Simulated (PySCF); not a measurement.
C4H8OSi2

Input

```
{"job": {"kind": "nmr", "xc": "PBE0", "basis": "pcSseg-1"}, "charge": 0, "multiplicity": 1}
C      0.584576     1.305417     3.329638
C      0.553357     0.575388     2.356148
Si     0.434249    -0.545021     0.910188
C     -1.182534    -0.304190    -0.045863
C     -0.855303    -0.461098    -1.547528
Si     0.913316     0.179578    -1.794380
O      1.550295    -0.124676    -0.267492
H      0.622325     1.956847     4.184933
H      0.683262    -1.937596     1.375615
H     -1.529665     0.721071     0.168207
H     -1.986574    -0.981546     0.283235
H     -1.597543     0.039607    -2.189772
H     -0.863290    -1.527670    -1.832104
H      1.680765    -0.564292    -2.834426
H      0.972697     1.641597    -2.097127
```

Run with:

```sh
OMP_NUM_THREADS=1 python probes_run.py task.json out
```

Geometry: PBE0-D3(BJ)/def2-SVP.

These are results of PBE0/pcSseg-1, SCF density, gas phase, non-relativistic (PySCF), not measurements.

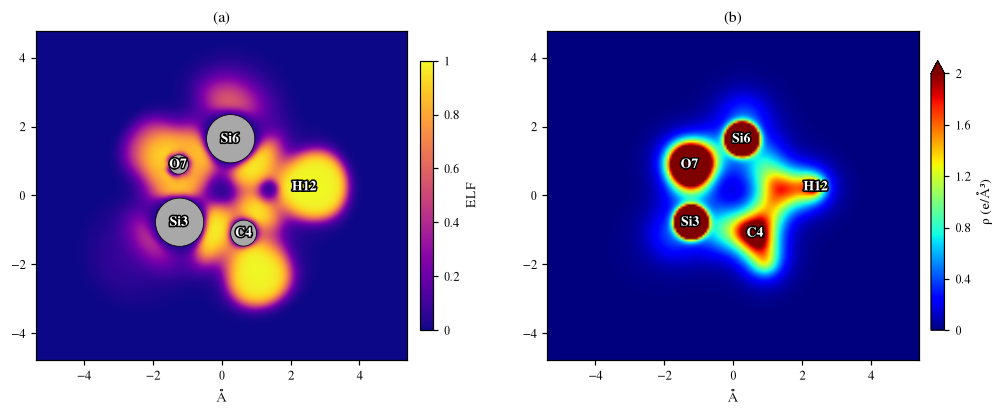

Figure 1. (a) electron localisation function; (b) total electron density on the plane of atoms Si3, O7 and Si6. Grey discs cover the atomic cores in the ELF map.

What does the map show?

Answer.
- The section cuts through Si, C, O and H sites.
- Si–O (1.68 Å): ρ is about 1.1 e/Å³ halfway; the ELF peaks at about 0.85 between the atoms (a polar covalent bond).
- C–Si (1.89 Å): ρ at the midpoint is about 0.95 e/Å³; the ELF peaks at about 0.95 between the atoms (a covalent bond).
- The ELF also peaks beside O7, away from the bonds: lone-pair regions.

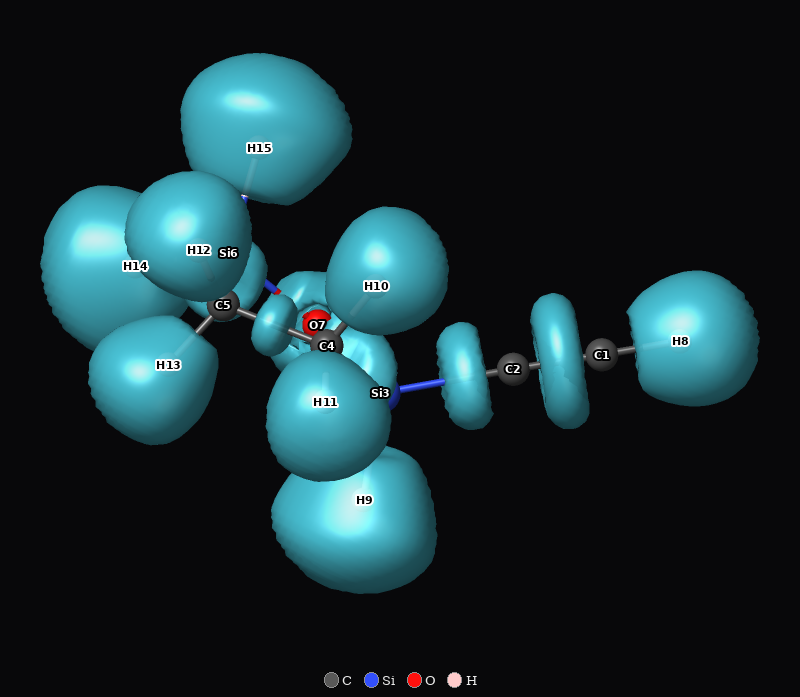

Figure 2. Isosurface of the electron localisation function at 0.8 (cyan), seen at an oblique angle. Core shells and regions of very low density are left out.

Identify the bonds, lone pairs and shells in this picture.

Answer. The ELF exceeds this value in two regions between bonded C–C atoms (shared pairs), three regions between bonded C–Si atoms (shared pairs), eight regions around hydrogen nuclei and one region wrapped around O (its lone pairs, merged into a ring or cap).


C–C (1.22 Å): the ELF peaks at about 0.85 between the atoms (a multiple bond).

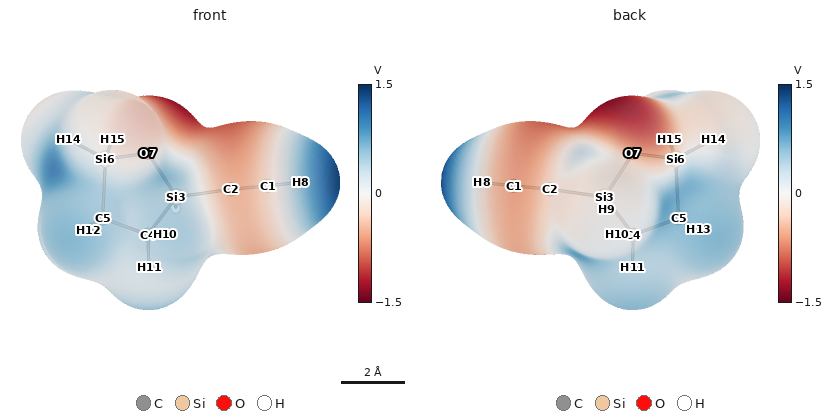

Figure 3. The molecular electrostatic potential painted on the density surface at 0.001 e/bohr³, seen from the front and from behind; the colour scale runs from red (negative) to blue (positive).

Which sites attract a positive test charge, and which a negative one?

Answer. A positive charge is drawn to the negative regions and a negative charge to the positive ones. The most negative region (about −1.3 V, or −30 kcal/mol for a unit charge) lies over O7, the most positive (about +1.4 V, or +32 kcal/mol for a unit charge) over H8. O7 is a likely acceptor of a hydrogen bond.

How polar is the molecule by this calculation?

Answer. Its dipole moment is 1.89 D.

The PBE0/pcSseg-1 NMR shielding run behind this (15 atoms in its input) took 56 s of wall time on one thread of Arm Neoverse N1, with a peak memory of 0.83 GiB. The host was shared with other jobs, which can slow a run.
